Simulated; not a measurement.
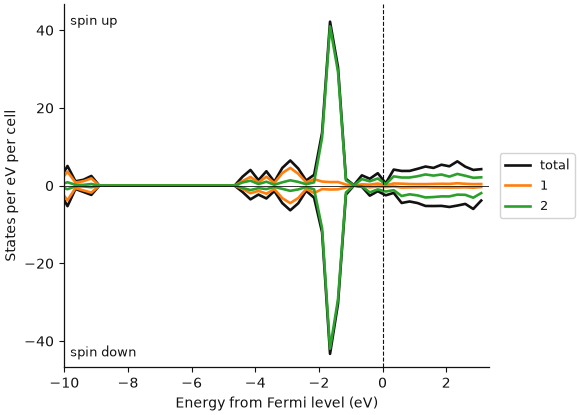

Density of states. Energies are counted from the Fermi level. The partial curves are projected on Löwdin-orthogonalised atomic shells; they sum to less than the total at higher energies, where shells without a projector contribute. Spin-down states are drawn negative.

Structure: SrYbSb, space group P1 (No. 1), 9 atoms in the cell.

DFT with r2SCAN, PAW plane waves, Ueff = 3.29 eV on Yb f, spin-polarised, 4×4×2 k mesh, cold smearing of 0.02 eV.

Q: The numbered curves are projections. Which is which? The candidates: Sb, Yb.

A: 1 is Sb; 2 is Yb.

Q: What is the density of states at the Fermi level?

A: It is a metal. The density of states at the Fermi level is about 3.9 per eV and cell (mean within 0.25 eV), or 0.43 per atom.

The structure was built from a prototype or by substitution, so it need not be a known phase. The atoms aren't at rest in this cell (largest force 4.9 eV/Å), so the relaxed material can differ. Some starting moments didn't survive the run. The cell is at 7 GPa in this functional. Spin-orbit coupling is left out, which matters for Yb.

Time and hardware: the run behind this (9 atoms in its input) took 5.1 min on 2 threads (processor not recorded). The program was a development build.
